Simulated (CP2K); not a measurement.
# HBr (hydrogen bromide) at PBE0-D3(BJ)/TZVP-MOLOPT-SCAN-GTH (core potential, admm exchange BECKE88X, admm type ADMMS, electric field (0, 0, 0.002) a.u., ngrids 5)

Aim: the vertical ionisation energy of HBr (hydrogen bromide) at PBE0-D3(BJ)/TZVP-MOLOPT-SCAN-GTH (core potential, admm exchange BECKE88X, admm type ADMMS, electric field (0, 0, 0.002) a.u., ngrids 5), from 2 runs. 

The results are computed with CP2K 2026.2.

2 further runs of the same task are left out: 2 set aside as unsound or not needed. Runs told in other sessions of the task aren't counted.

### Step 1. Starting point

The species is HBr (2 atoms), meant as a singlet with charge 0. As SMILES, `Br`. The coordinates come from a PBE0-D4/def2-TZVP relaxation.

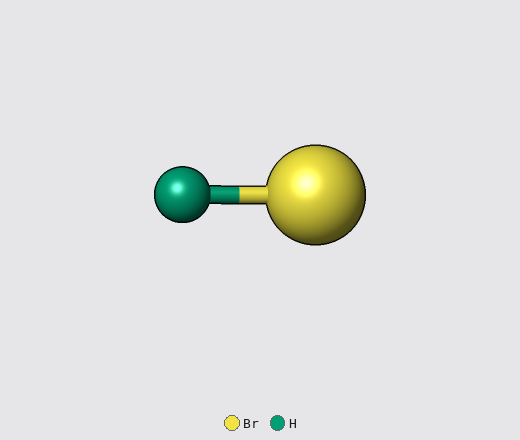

Viewed from a chosen angle; bromine yellow, hydrogen teal.

### Step 2. Energy and gradient at PBE0-D3(BJ)/TZVP-MOLOPT-SCAN-GTH (core potential, admm exchange BECKE88X, admm type ADMMS, electric field (0, 0, 0.002) a.u., ngrids 5)

Contents of molecule.xyz:

```xyz
2

Br    -0.603220     0.217960    -0.305050
H      0.603220    -0.217960     0.305050
```

Contents of qs.inp:

```
&GLOBAL
  PROJECT_NAME qs
  RUN_TYPE ENERGY_FORCE
  PRINT_LEVEL MEDIUM
&END GLOBAL

&FORCE_EVAL
  METHOD Quickstep
  &DFT
    BASIS_SET_FILE_NAME BASIS_MOLOPT_UZH
    BASIS_SET_FILE_NAME BASIS_ADMM
    POTENTIAL_FILE_NAME POTENTIAL_UZH
    ! Quickstep
    &QS
      METHOD GAPW_XC
      EPS_DEFAULT 1.0E-10
    &END QS
    &MGRID
      CUTOFF 320
      REL_CUTOFF 40
      NGRIDS 5
    &END MGRID
    ! cluster boundary conditions
    &POISSON
      PERIODIC NONE
      POISSON_SOLVER WAVELET
    &END POISSON
    ! self-consistent field
    &SCF
      SCF_GUESS ATOMIC
      EPS_SCF 1.0E-06
      MAX_SCF 30
      &OT
        MINIMIZER CG
        PRECONDITIONER FULL_ALL
      &END OT
      &OUTER_SCF
        EPS_SCF 1.0E-06
        MAX_SCF 8
      &END OUTER_SCF
    &END SCF
    ! functional
    &XC
      &XC_FUNCTIONAL
        &HYB_GGA_XC_PBEH
        &END HYB_GGA_XC_PBEH
      &END XC_FUNCTIONAL
      &HF
        FRACTION 0.25
        &SCREENING
          EPS_SCHWARZ 1.0E-09
        &END SCREENING
        &MEMORY
          MAX_MEMORY 1050
        &END MEMORY
      &END HF
      &VDW_POTENTIAL
        POTENTIAL_TYPE PAIR_POTENTIAL
        &PAIR_POTENTIAL
          TYPE DFTD3(BJ)
          PARAMETER_FILE_NAME dftd3.dat
          REFERENCE_FUNCTIONAL PBE0
          R_CUTOFF 15
        &END PAIR_POTENTIAL
      &END VDW_POTENTIAL
    &END XC
    &AUXILIARY_DENSITY_MATRIX_METHOD
      ADMM_TYPE ADMMS
      EXCH_CORRECTION_FUNC BECKE88X
    &END AUXILIARY_DENSITY_MATRIX_METHOD
    &EXTERNAL_POTENTIAL
      FUNCTION A*(Z-B)
      PARAMETERS A B
      VALUES -0.002 4.1
      UNITS hartree*bohr^-1 angstrom
    &END EXTERNAL_POTENTIAL
    &PRINT
      &MOMENTS
        PERIODIC F
        REFERENCE COM
        MAX_MOMENT 1
      &END MOMENTS
      &MO_CUBES
        NLUMO 1
        NHOMO -1
        WRITE_CUBE F
      &END MO_CUBES
      &HIRSHFELD OFF
      &END HIRSHFELD
    &END PRINT
  &END DFT
  &SUBSYS
    ! vacuum box
    &CELL
      ABC 8.2 8.2 8.2
      PERIODIC NONE
    &END CELL
    &TOPOLOGY
      COORD_FILE_NAME molecule.xyz
      COORD_FILE_FORMAT XYZ
      &CENTER_COORDINATES
      &END CENTER_COORDINATES
    &END TOPOLOGY
    &KIND Br
      BASIS_SET ORB TZVP-MOLOPT-SCAN-GTH-q7
      BASIS_SET AUX_FIT cFIT3
      POTENTIAL GTH-PBE0-q7
    &END KIND
    &KIND H
      BASIS_SET ORB TZVP-MOLOPT-SCAN-GTH-q1
      BASIS_SET AUX_FIT cFIT3
      POTENTIAL GTH-PBE0-q1
    &END KIND
  &END SUBSYS
  &PRINT
    &FORCES ON
    &END FORCES
  &END PRINT
&END FORCE_EVAL
```

Command:

```console
OMP_NUM_THREADS=1 cp2k.psmp -i qs.inp -o qs.out
```

What it wrote:

```text
CP2K| version string:                                       CP2K version 2026.2
[...]
 GLOBAL| Method name                                                        CP2K
[...]
 GLOBAL| Run type                                                   ENERGY_FORCE
[...]
 DFT| Spin restricted Kohn-Sham (RKS) calculation                            RKS
 DFT| Multiplicity                                                             1
[...]
 DFT| Charge                                                                   0
[...]
 FUNCTIONAL| HYB_GGA_XC_PBEH:
[...]
 QS| Method:                                                             GAPW_XC
[...]
 QS| Density cutoff [a.u.]:                                                160.0
[...]
 QS| Relative density cutoff [a.u.]:                                        20.0
[...]
                             - Atoms:                                          2
[...]
                             - Spherical basis functions:                     23
[...]
 Number of electrons:                                                          8
[...]
     1 OT CG       0.15E+00    1.3     0.12141760       -13.9128398083 -1.39E+01
[...]
     9 OT CG       0.23E+00    1.1     0.00000024       -14.0608354322 -1.11E-10
  *** SCF run converged in     9 steps ***
[...]
  Overlap energy of the core charge distribution:               0.00000099224780
  Self energy of the core charge distribution:                -29.67041569698727
  Core Hamiltonian energy:                                      6.71236784637854
  Hartree energy:                                              11.83707140514847
  Exchange-correlation energy:                                 -2.25747011770770
  Hartree-Fock Exchange energy:                                -0.67141554695592
  Dispersion energy:                                           -0.00031513272556
[...]
                     Mulliken Population Analysis
 #  Atom  Element  Kind  Atomic population                           Net charge
       1     Br       1          7.108423                             -0.108423
       2     H        2          0.891577                              0.108423
 # Total charge                              8.000000                  0.000000
[...]
  Dipole moment [Debye]
    X=  0.7839750E+00 Y= -0.2832605E+00 Z=  0.4639927E+00  Total=      0.9540139
[...]
 HOMO - LUMO gap [eV] :    8.967088
 ENERGY| Total FORCE_EVAL ( QS ) energy [hartree]            -14.060835432183874
 FORCES| Atomic forces [hartree/bohr]
 FORCES|   Atom     x               y               z               |f|
 FORCES|      1  8.98488171E-04 -3.28358217E-04  1.84006895E-04   9.74145086E-04
 FORCES|      2 -9.03700496E-04  3.19948256E-04 -1.77680044E-04   9.74993165E-04
 FORCES| Sum    -5.21232506E-06 -8.40996035E-06  6.32685066E-06
 FORCES| Total atomic force                                       1.17441392E-05
[...]
```

It took 19 s on 1 thread of Arm Neoverse V1, shared host; peak memory 0.47 GiB.

### Step 3. The doublet cation at the same level

molecule.xyz is that of step 2.

Contents of qs.inp:

```
&GLOBAL
  PROJECT qs
  RUN_TYPE ENERGY_FORCE
  PRINT_LEVEL MEDIUM
&END

&FORCE_EVAL
  METHOD QUICKSTEP
  &DFT
    BASIS_SET_FILE_NAME BASIS_MOLOPT_UZH
    BASIS_SET_FILE_NAME BASIS_ADMM
    POTENTIAL_FILE_NAME POTENTIAL_UZH
    CHARGE 1
    MULTIPLICITY 2
    SPIN_POLARIZED T
    &QS
      METHOD GAPW_XC
      EPS_DEFAULT 1.0E-10
    &END
    &MGRID
      CUTOFF 320
      REL_CUTOFF 40
      NGRIDS 5
    &END
    &POISSON
      PERIODIC NONE
      POISSON_SOLVER WAVELET
    &END
    &SCF
      SCF_GUESS ATOMIC
      EPS_SCF 1.0E-06
      MAX_SCF 60
      ADDED_MOS 3
      &DIAGONALIZATION
        ALGORITHM STANDARD
      &END
      &MIXING
        METHOD DIRECT_P_MIXING
        ALPHA 0.4
      &END
    &END
    &XC
      &XC_FUNCTIONAL
        &HYB_GGA_XC_PBEH
        &END
      &END
      &HF
        FRACTION 0.25
        &SCREENING
          EPS_SCHWARZ 1.0E-09
        &END
        &MEMORY
          MAX_MEMORY 1050
        &END
      &END
      &VDW_POTENTIAL
        POTENTIAL_TYPE PAIR_POTENTIAL
        &PAIR_POTENTIAL
          TYPE DFTD3(BJ)
          PARAMETER_FILE_NAME dftd3.dat
          REFERENCE_FUNCTIONAL PBE0
          R_CUTOFF 15
        &END
      &END
    &END
    &AUXILIARY_DENSITY_MATRIX_METHOD
      ADMM_TYPE ADMMS
      EXCH_CORRECTION_FUNC BECKE88X
    &END
    &EXTERNAL_POTENTIAL
      FUNCTION A*(Z-B)
      PARAMETERS A B
      VALUES -0.002 4.1
      UNITS hartree*bohr^-1 angstrom
    &END
    &PRINT
      &MOMENTS
        PERIODIC F
        REFERENCE COM
        MAX_MOMENT 1
      &END
      &MO ON
        ENERGIES T
        OCCUPATION_NUMBERS T
        NDIGITS 6
        &EACH
          QS_SCF 0
        &END
        ADD_LAST NUMERIC
      &END
      &HIRSHFELD OFF
      &END
    &END
  &END
  &SUBSYS
    &CELL
      ABC 8.2 8.2 8.2
      PERIODIC NONE
    &END
    &TOPOLOGY
      COORD_FILE_NAME molecule.xyz
      COORD_FILE_FORMAT XYZ
      &CENTER_COORDINATES
      &END
    &END
    &KIND Br
      BASIS_SET ORB TZVP-MOLOPT-SCAN-GTH-q7
      BASIS_SET AUX_FIT cFIT3
      POTENTIAL GTH-PBE0-q7
    &END
    &KIND H
      BASIS_SET ORB TZVP-MOLOPT-SCAN-GTH-q1
      BASIS_SET AUX_FIT cFIT3
      POTENTIAL GTH-PBE0-q1
    &END
  &END
  &PRINT
    &FORCES ON
    &END
  &END
&END
```

Command:

```console
OMP_NUM_THREADS=1 cp2k.psmp -i qs.inp > qs.out 2>&1
```

What it wrote, shortened:

```text
CP2K| version string:                                       CP2K version 2026.2
[...]
 GLOBAL| Method name                                                        CP2K
[...]
 GLOBAL| Run type                                                   ENERGY_FORCE
[...]
 DFT| Spin unrestricted (spin-polarized) Kohn-Sham calculation               UKS
 DFT| Multiplicity                                                             2
[...]
 DFT| Charge                                                                   1
[...]
 FUNCTIONAL| HYB_GGA_XC_PBEH:
[...]
 QS| Method:                                                             GAPW_XC
[...]
 QS| Density cutoff [a.u.]:                                                160.0
[...]
 QS| Relative density cutoff [a.u.]:                                        20.0
[...]
                             - Atoms:                                          2
[...]
                             - Spherical basis functions:                     23
[...]
 Number of electrons:                                                          4
[...]
     1 P_Mix/Diag. 0.40E+00    2.6     0.55621539       -13.3900352366 -1.34E+01
[...]
    20 DIIS/Diag.  0.75E-06    2.4     0.00000066       -13.6289812455 -3.87E-12
  *** SCF run converged in    20 steps ***
[...]
  Overlap energy of the core charge distribution:               0.00000099224780
  Self energy of the core charge distribution:                -29.67041569698727
  Core Hamiltonian energy:                                      6.44859005260591
  Hartree energy:                                              12.23013688862077
  Exchange-correlation energy:                                 -2.02520324025517
  Hartree-Fock Exchange energy:                                -0.60347828664213
  Dispersion energy:                                           -0.00031513272556
[...]
  Ideal and single determinant S**2 :                    0.750000       0.752499
[...]
                     Mulliken Population Analysis
 #  Atom  Element  Kind  Atomic population (alpha,beta) Net charge  Spin moment
       1     Br       1         3.624026     2.598775     0.777199     1.025251
[...]
  Dipole moment [Debye]
    X=  0.1286540E+01 Y= -0.4624226E+00 Z=  0.7033197E+00  Total=      1.5374256
 ENERGY| Total FORCE_EVAL ( QS ) energy [hartree]            -13.628981245506781
[...]
```

Run time: 52 s. Hardware: 1 thread of Arm Neoverse V1, shared host; peak memory 0.61 GiB.

### Step 4. Results

Level: PBE0-D3(BJ)/TZVP-MOLOPT-SCAN-GTH (core potential, admm exchange BECKE88X, admm type ADMMS, electric field (0, 0, 0.002) a.u., ngrids 5).

```
                                          quantity         value
                         singlet HBr: total energy  -14.06084 Eh
                        singlet HBr: dipole moment        0.95 D
                        singlet HBr: HOMO–LUMO gap       8.97 eV
                    singlet HBr: dispersion energy  -0.83 kJ/mol
             singlet HBr: largest force on an atom    0.050 eV/Å
                      doublet cation: total energy  -13.62898 Eh
                 doublet cation: dispersion energy  -0.83 kJ/mol
                              doublet cation: ⟨S²⟩         0.752
          doublet cation: largest force on an atom    0.629 eV/Å
vertical ionisation energy (to the doublet cation)     11.751 eV
```

In words: Removing an electron at fixed nuclei costs 11.75 eV (271 kcal/mol). The negative HOMO energy of the first species, 8.71 eV, lies 3.04 eV below that difference.
